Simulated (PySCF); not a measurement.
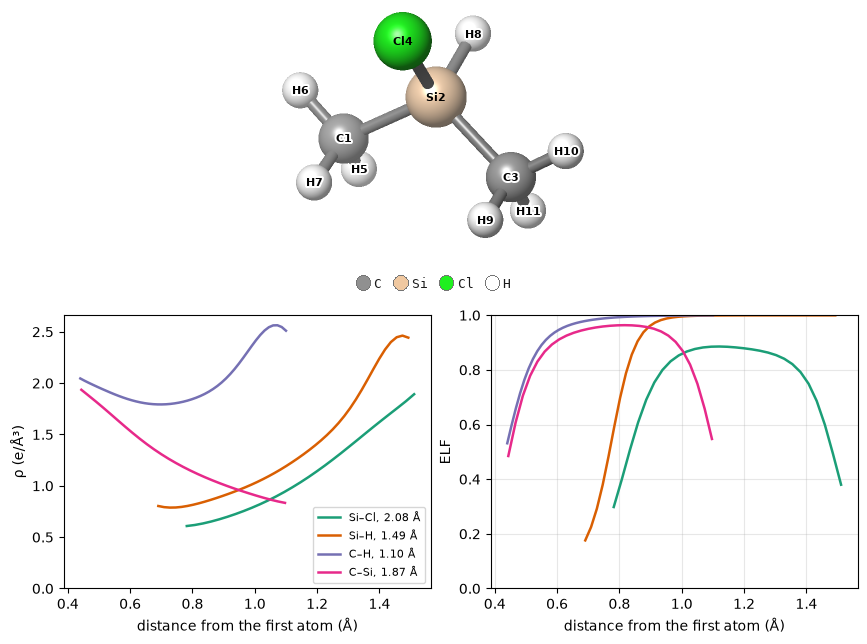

*C2H7ClSi (Chlorodimethylsilane). Total electron density and ELF along straight lines between neighbouring atoms. The curves leave out the atomic cores. The structure is drawn too.*

Geometry: PBE0-D3(BJ)/def2-SVP.

Computed with PySCF, PBE0/pcSseg-1, SCF density, gas phase, non-relativistic.

Input file:

```
{"job": {"kind": "nmr", "xc": "PBE0", "basis": "pcSseg-1"}, "charge": 0, "multiplicity": 1}
C     -1.414429    -0.700967     0.155881
Si    -0.139524     0.571860    -0.335874
C      1.602024     0.015582     0.042897
Cl    -0.507216     2.313093     0.749700
H     -1.249653    -1.641960    -0.393348
H     -2.431193    -0.344483    -0.066350
H     -1.353493    -0.916319     1.233727
H     -0.283380     0.929477    -1.777878
H      1.726808    -0.136725     1.126067
H      2.336479     0.765137    -0.287047
H      1.822495    -0.934864    -0.468813
```

Run with:

```sh
OMP_NUM_THREADS=1 python probes_run.py task.json out
```

What can be read from the curves?

Answer. Si–Cl (2.08 Å): ρ at the midpoint is about 0.86 e/Å³; the ELF peaks at about 0.90 between the atoms (a polar covalent bond).
Si–H (1.49 Å): the density is about 0.79 e/Å³ at the midpoint; the ELF climbs to about 1 towards the hydrogen, as it does in any bond to H.
C–H (1.10 Å): ρ at the midpoint is about 1.9 e/Å³; the ELF climbs to about 1 towards the hydrogen; an ordinary covalent bond to hydrogen.
C–Si (1.87 Å): ρ is about 0.97 e/Å³ halfway; the ELF peaks at about 0.95 between the atoms, as expected for a shared electron pair.

The PBE0/pcSseg-1 NMR shielding run behind this (11 atoms in its input) needed 13 s (wall time) on one thread of Intel Xeon Platinum 8375C, with a peak memory of 0.57 GiB. The host was shared with other jobs.
